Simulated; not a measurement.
# C(111) with OH on 25 % of the top atoms and H on the rest: bands and core levels, part 4 of 4

What would XPS and angle-resolved spectra of C(111) with OH on 25 % of the top atoms and H on the rest look like?

DFT, PBE, plane-wave PAW, scalar-relativistic; PAW set soft_1.

So far, gap on the k-mesh (eV): step 2 (relaxing the atoms) 2.86; step 3 (layer-resolved bands, DOS and potential) 2.86.

**7. Z+1 stand-in on atom 18**

System of this step: H8C23NO. The cell holds 33 atoms: 8 H, 1 O, 23 C and 1 N. Its edges and angles: a = 5.044 Å, b = 5.044 Å, c = 21.514 Å, α = 90.0°, β = 90.0°, γ = 60.0°. It derives from C. Regions: ad, 5 atoms (1 O and 4 H); L1, 4 atoms (4 C); L2, 4 atoms (4 C); L3, 4 atoms (4 C); mid, 4 atoms (1 N and 3 C); rest, 12 atoms (8 C and 4 H). Vacuum lies along c.

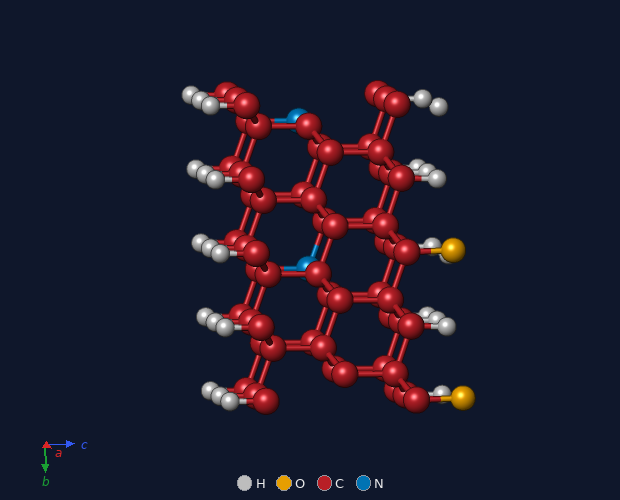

The cell of this step (hydrogen light grey, oxygen orange, carbon red, nitrogen blue). Bonds to atoms that aren't drawn are left out. 1×2×1 cells are drawn. Some periodic images of atoms are drawn too.

The same swap on atom 18.

The input, input.yaml:

```yaml
crystal:
  lattice:
    - [5.044499777, 0.0, 0.0]
    - [2.5222498885, 4.3686649563, 0.0]
    - [0.0, 0.0, 21.5136689229]
  atoms:
    - { symbol: H, position: [0.0995278471, 0.0855132236, 0.6759612132] }
    - { symbol: O, position: [-0.0110002066, -0.0106853473, 0.6594640159] }
    - { symbol: H, position: [0.5057942567, -0.0003999929, 0.6428522553] }
    - { symbol: H, position: [-0.0004334381, 0.5051243896, 0.6428416199] }
    - { symbol: H, position: [0.4994900669, 0.4988412931, 0.6428378978] }
    - { symbol: C, position: [-0.0005089176, -0.0006588685, 0.5925499687] }
    - { symbol: C, position: [0.499575412, 0.0003351532, 0.5915054069] }
    - { symbol: C, position: [0.000403464, 0.499436586, 0.5915128326] }
    - { symbol: C, position: [0.4997971995, 0.4995934967, 0.5916505983] }
    - { symbol: C, position: [0.8327196616, 0.3336647001, 0.5689097471] }
    - { symbol: C, position: [0.3333705858, 0.3333083285, 0.5686395643] }
    - { symbol: C, position: [0.8330528083, 0.8328757397, 0.5688376402] }
    - { symbol: C, position: [0.3337831796, 0.8325661378, 0.5689309566] }
    - { symbol: C, position: [0.8336965346, 0.3326614698, 0.4967360404] }
    - { symbol: C, position: [0.333311282, 0.3332586818, 0.4966221269] }
    - { symbol: C, position: [0.8336693126, 0.8336363527, 0.4967075825] }
    - { symbol: C, position: [0.3327074054, 0.8336585463, 0.496742375] }
    - { symbol: "N", position: [0.1666618084, 0.1666332038, 0.4727253679] }
    - { symbol: C, position: [0.6666647062, 0.1666978666, 0.4727298816] }
    - { symbol: C, position: [0.1667313956, 0.6666301092, 0.4727339065] }
    - { symbol: C, position: [0.6666733907, 0.6666366286, 0.4728963346] }
    - { symbol: C, position: [0.166666667, 0.166666667, 0.400901033] }
    - { symbol: C, position: [0.666666667, 0.166666667, 0.400901033] }
    - { symbol: C, position: [0.166666667, 0.666666667, 0.400901033] }
    - { symbol: C, position: [0.666666667, 0.666666667, 0.400901033] }
    - { symbol: C, position: [0.0, 0.0, 0.376969639] }
    - { symbol: C, position: [0.5, 0.0, 0.376969639] }
    - { symbol: C, position: [0.0, 0.5, 0.376969639] }
    - { symbol: C, position: [0.5, 0.5, 0.376969639] }
    - { symbol: H, position: [0.0, 0.0, 0.325374534] }
    - { symbol: H, position: [0.5, 0.0, 0.325374534] }
    - { symbol: H, position: [0.0, 0.5, 0.325374534] }
    - { symbol: H, position: [0.5, 0.5, 0.325374534] }
kpoints:
  mp_grid: { grid: [6, 6, 1] }
scf:
  occupations: { method: fermi_dirac, width: 0.02 }
  n_extra_bands: 25
hamiltonian:
  xc: pbe
  pseudopotentials: { kind: paw, paw: { folder: soft_1 } }
output:
  forces: true
  write_potential: true
  volumetric_format: []
efield:
  axis: 3
  dipole_correction: true
```

The run is started by

```sh
$ dft run input.yaml --threads 4 --pin off --max-ram 11264MiB --backend cpu --events-out ev --progress --plain --runs-dir out
```

Numbers of over 12 decimals in the logs are rounded to 6 here.

The log of the run:

```text
[...]
Crystal: 33 atoms, lattice volume = 474.112 Å³
Basis set: ecut = 420 eV, 9317 PW (Γ), exchange–correlation on 72×72×288 points (8 copies of the dense FFT grid, shifted against one another)
Bands: 81, of which v1, the nominal top of the filled ones, is band 56 counted from 1 (55 counted from 0)
Symmetry: 1 space group operations
[...]
k-point 1: bands = [... 52 lower, -1.4984, -1.1233, -0.7362, 3.8257, 4.0255, 4.1530, 5.1469, 5.4923, ... 21 higher]
  k-point 2: bands = [... 52 lower, -1.9962, -1.7397, -1.3608, 4.1572, 4.3891, 4.6006, 5.4232, 5.6717, ... 21 higher]
  k-point 19: bands = [... 52 lower, -2.1196, -2.0616, -1.6258, 4.2684, 4.7271, 5.1171, 5.3821, 5.5834, ... 21 higher]
[key lines of the parts left out:]
SCF converged after 18 iterations
Free energy (F): -6844.396062 eV
Fermi energy:    4.132247 eV
Dipole field:    D = 0.019174 V/Å  (p = 0.050239 e·Å, saw-weighted, corrected)
Work function:   Φ+ = 2.1249 eV   Φ− = 2.5368 eV (in doubt: plateau slope 1.3e-2 eV/Å)
```

Wall time 1.9 min (4 threads of Intel Xeon at 2.50GHz (Skylake/Cascade Lake), shared host); peak memory 1.4 GiB; 5.8 min of CPU time.

Numbers from this step:

```yaml
free_energy: -6844.3961 eV
energy_at_zero_smearing: -6844.3922 eV
smearing_term_ts: 0.007630 eV
fermi_energy: 4.132 eV
```

**8. Shifts from the Z+1 runs**

An atom with a screened core hole acts like the next element, so the difference of two such total energies is the shift between the two sites; positive is more bound. Shifts count from the last listed atom of each element.

```csv
atom,region,replaced by,shell meant,free energy (eV),shift (eV)
C6,layer 1,N,1s,-6843.492,+0.90
C9,layer 1,N,1s,-6844.748,-0.35
C10,layer 2,N,1s,-6844.378,+0.02
C18,middle,N,1s,-6844.396,+0.00
```

The stand-in's nearest image is 5.0 Å away. The method gives no absolute levels and the same shift for every shell of an atom.

**9. Results**

```
ionisation potential                                           : 4.20 eV (upper face; lower face 3.68 eV)
electron affinity (Kohn–Sham)                                  : 1.34 eV (slab's lowest empty level against the upper vacuum)
C core shifts among the listed atoms, from the last listed one : -0.35 to +0.90 eV
```

**Reading.** The valence top of C(111) with OH on 25 % of the top atoms and H on the rest lies 4.20 eV (upper face; lower face 3.68 eV) below the vacuum and the lowest empty level 1.34 eV below the vacuum of the upper face. That empty level sits on the lower face (82 % of its weight), so it is a surface level and no edge of the bulk's conduction band; it lies 0.81 eV below the vacuum of that face. These regions are too coarse for a count of the upper face's surface states. The upper face's value lies 0.52 eV above that of the hydrogen-covered lower face; the difference is the dipole step of the groups. Core shifts by the Z+1 route: C -0.35 to +0.90 eV. Among the sites run, the most bound C 1s level is that of C6 (layer 1), bonded to 3 C and 1 O; the least bound, 1.26 eV shallower, that of C9 (layer 1), bonded to 3 C and 1 H. That is the order that electronegative neighbours give as a rule, though screening of the hole enters too. With the next element in place the extra electron enters the lowest empty band of the cell, and its attraction to the stand-in enters the order. At 21.2 eV the valence spectrum has its highest listed peaks within 10.8 eV at 2.5 eV (C 2p), 2.9 eV (C 2p), 4.4 eV (C 2p), 4.9 eV (C 2p) and 6.0 eV (C 2p). At 1486.7 eV the valence spectrum has its highest listed peaks within 23.1 eV at 11.0 eV (C 2s), 14.6 eV (C 2s), 15.5 eV (C 2s), 15.9 eV (C 2s) and 21.6 eV (O 2s). The shell named is the one with most of the intensity, cross sections included, not always the one with most states there. The slab's own atoms span 4.6 Å, so bulk bands appear as a few quantum-well levels, and states of the two faces can mix. The program warns of density or levels in the vacuum in some of these runs, so vacuum levels and energy differences can be a little off. The affinity uses the Kohn–Sham gap, which is too small, so the true affinity is lower and the true ionisation potential usually higher.

[Logs are printed without paths, hosts, clocks, repeated set-up lines and the standing remarks that a program may print on its own settings, such as how far it seeks lower states.]

[Hosts, paths, dates, database ids (printed as entryN), source tags and the programs' standing remarks are cut or masked in the printed files.]

[Maps of the electrostatic potential energy from the program leave out the sawtooth potential of an applied field or a dipole correction, so their vacuum need not be flat; work functions include it.]
